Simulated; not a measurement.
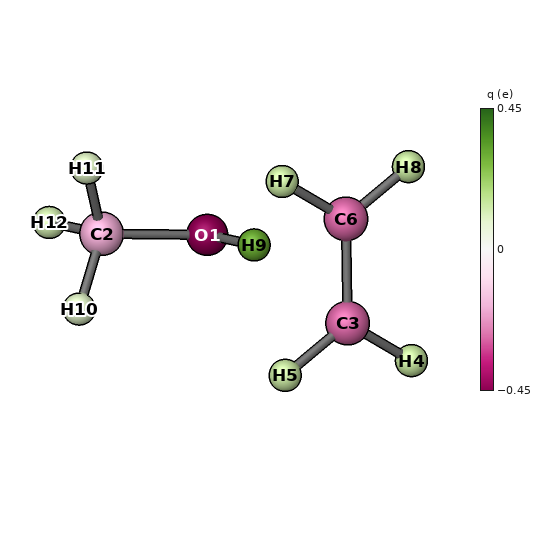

Atoms are coloured by their Mulliken charges. The geometry was computed by an optimisation with PBE0-D4/def2-TZVP. Method: RKS PBE0-D4/def2-TZVP.

List the Mulliken charges.

```json
{"atom": "O1", "value (e)": "−0.45"}
{"atom": "C2", "value (e)": "−0.19"}
{"atom": "C3", "value (e)": "−0.28"}
{"atom": "H4", "value (e)": "0.14"}
{"atom": "H5", "value (e)": "0.14"}
{"atom": "C6", "value (e)": "−0.28"}
{"atom": "H7", "value (e)": "0.14"}
{"atom": "H8", "value (e)": "0.14"}
{"atom": "H9", "value (e)": "0.31"}
{"atom": "H10", "value (e)": "0.10"}
{"atom": "H11", "value (e)": "0.10"}
{"atom": "H12", "value (e)": "0.13"}
```

Mulliken values depend strongly on the basis set and can even reverse the polarity of a bond.

Time and hardware: the PBE0-D4/def2-TZVP run behind this (12 atoms in its input) took 68 s (wall time) on 4 threads (processor not recorded). The program was a development build.
